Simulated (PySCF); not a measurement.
## Single-point calculation of CH₆B

CH₆B, multiplicity 2, computed with r2SCAN/aug-cc-pVDZ, UKS (PySCF 2.14.0).

The geometry comes from this level: GFN2-xTB.

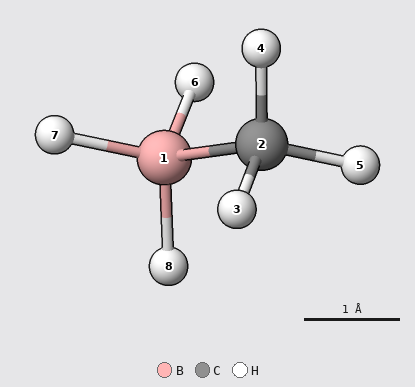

The input geometry (ball-and-stick view, seen at a tilt; atoms are numbered from 1 in the order of the input). Bond lengths as drawn: B–C 1.65 Å, B–H 1.23 Å and C–H 1.10 Å.

Input (job.py)
```python
from pyscf import gto, dft

molecule = gto.M(
    atom='''
B     -0.004006     0.005726    -1.550067
C      0.004082    -0.005386     1.566281
H     -1.908964     0.079180     2.353276
H      1.039708     1.606154     2.352577
H      0.887510    -1.710882     2.341163
H      2.175925    -0.066594    -2.360476
H     -1.032074     1.935514    -2.343771
H     -1.162200    -1.843711    -2.358964
''',
    charge=0,
    basis='aug-cc-pvdz',
    unit='bohr',
    max_memory=1860,
    verbose=3,
    spin=1,
)

mf = dft.UKS(molecule, xc='r2scan')
mf.grids.level = 4
mf.conv_tol = 0.0001
mf.kernel()

etot = mf.e_tot
print('E = %.10f Eh' % etot)
```

Run on 1 thread of Arm Neoverse V1, 24 GiB of memory available, shared host.

Launched with:
```bash
OMP_NUM_THREADS=1 python job.py
```

Output
```
WARN: HOMO -0.355371528822938 >= LUMO -0.355371528822938

converged SCF energy = -66.3811443935197  <S^2> = 0.75725268  2S+1 = 2.0072396
E = -66.3811443935 Eh
```

Key numbers

```csv
quantity,value
outcome,converged
total energy,−66.381144 hartree
basis functions,100
⟨S²⟩,0.757
dipole moment,0.64 D
wall time,39 s
peak memory,0.55 GiB
```
